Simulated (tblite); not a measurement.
# C4H9O (charge +1): frequency calculation

The run: frequency calculation of C4H9O, charge +1. Method and program: GFN2-xTB harmonic vibrations, gas phase (tblite 0.8.0).

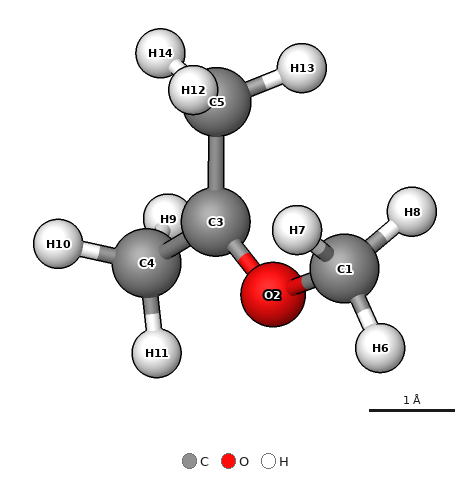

**Figure 1.** The structure (ball-and-stick view, seen at a tilt; atoms are numbered from 1 in the order of the input). Bond lengths as drawn: C–C 1.47 Å, C–H 1.09 Å and C–O 1.27 to 1.42 Å.

## Summary

```json
{"quantity": "outcome", "value": "converged"}
{"quantity": "total energy", "value": "−456.3147 eV"}
{"quantity": "zero-point energy", "value": "75.3270 kcal/mol"}
{"quantity": "hardware", "value": "1 CPU thread, shared host"}
{"quantity": "peak memory", "value": "0.6 GiB"}
```

## Input file
```
{"job": {"kind": "ir", "xc": "GFN2-xTB", "basis": "xTB"}, "charge": 1, "multiplicity": 1}
C      1.867949     0.213515    -0.701048
O      0.905863    -0.633345    -0.084326
C     -0.301902    -0.301927     0.097453
C     -1.159626    -1.296431     0.748980
C     -0.844017     0.998112    -0.311285
H      2.808298    -0.335535    -0.689024
H      1.979672     1.148565    -0.147850
H      1.584925     0.437268    -1.732024
H     -2.023290    -1.516886     0.118057
H     -1.569797    -0.883982     1.673655
H     -0.616874    -2.213068     0.967713
H     -0.272440     1.812990     0.143008
H     -0.731197     1.131958    -1.391650
H     -1.891941     1.105022    -0.048741
```

The first line tells a small driver script what to run in tblite; the rest is the geometry in Å.

Launch command:
```bash
OMP_NUM_THREADS=1 python <driver script> task.json out
```

## What the program printed
```
mode    cm-1     km/mol
  1     108.6      0.40
  2     132.4      1.52
  3     176.0     17.18
  4     242.7      2.73
  5     272.3      2.01
  6     372.4      1.52
  7     489.7      0.25
  8     542.5      6.49
  9     840.0      1.26
 10     851.2      0.13
 11     957.3      7.47
 12     982.2     10.17
 13    1026.0     56.73
 14    1066.9      2.65
 15    1081.8      0.03
 16    1126.4      3.78
 17    1286.8    181.42
 18    1333.8    158.88
 19    1341.5     94.24
 20    1376.1     42.86
 21    1385.3     31.03
 22    1395.8      9.50
 23    1404.0      3.22
 24    1414.3     69.60
 25    1426.2     47.74
 26    1438.0     37.49
 27    1517.1    301.40
 28    2958.0      8.47
 29    2978.4     18.33
 30    2986.6     12.92
 31    2988.9      0.35
 32    2993.6      1.10
 33    3005.2     29.55
 34    3048.2     10.99
 35    3063.7      3.69
 36    3082.3      3.98
ZPE 315.169  H(298)-E 335.905  G(298)-E 236.814 kJ/mol  S 332.35 J/(mol K)
```

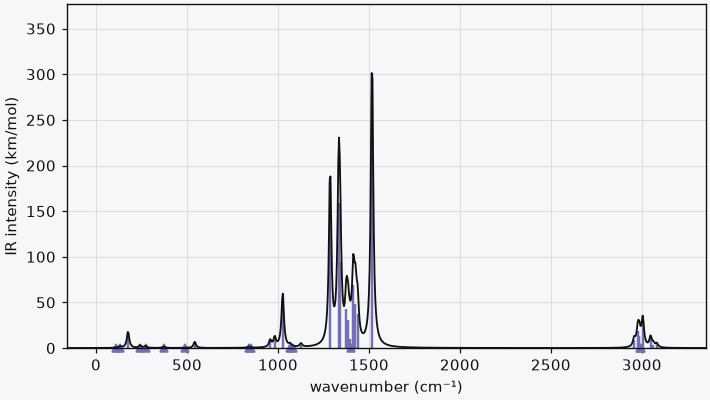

**Figure 2.** Harmonic infrared spectrum, unscaled: sticks (degenerate modes added up, dark ones marked on the axis) with a Lorentzian envelope of 16 cm⁻¹ full width, scaled to the tallest stick. 36 modes from 109 to 3082 cm⁻¹, none imaginary. The strongest line is at 1517 cm⁻¹ (301 km/mol).

The GFN2-xTB harmonic vibrations run behind this (14 atoms in its input) took 0.25 s of wall time on one thread of Arm Neoverse V2. The machine was shared with other jobs.
